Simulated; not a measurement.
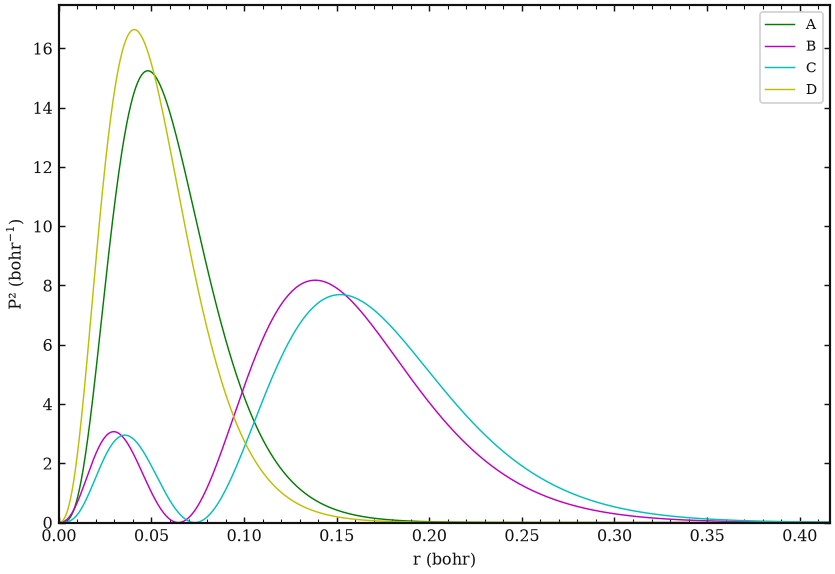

The polonium ion Po⁶⁸⁺ in the configuration [Ne] 3s2 3p4 (3p1/2: 2, 3p3/2: 2). Computed with the in-house radial solver: Dirac Kohn-Sham, PBE, spin-unpolarised, spherical densities, finite nucleus.

The plot shows the radial probability densities P² (large components) of 3p1/2, 3p3/2, 2p1/2 and 2p3/2.

Which curve belongs to which orbital?

Answer. A is 2p3/2; B is 3p1/2; C is 3p3/2; D is 2p1/2. 2p1/2: outer maximum at 0.0402 bohr, ⟨r⟩ = 0.0524 bohr, 0 nodes, eigenvalue −21.80 keV; 2p3/2: outer maximum at 0.0480 bohr, ⟨r⟩ = 0.0613 bohr, 0 nodes, eigenvalue −19.30 keV; 3p1/2: outer maximum at 0.138 bohr, ⟨r⟩ = 0.147 bohr, 1 node, eigenvalue −8703 eV; 3p3/2: outer maximum at 0.152 bohr, ⟨r⟩ = 0.160 bohr, 1 node, eigenvalue −8036 eV.

Timing: the run behind this took 0.05 s of wall time on one thread (processor not recorded).
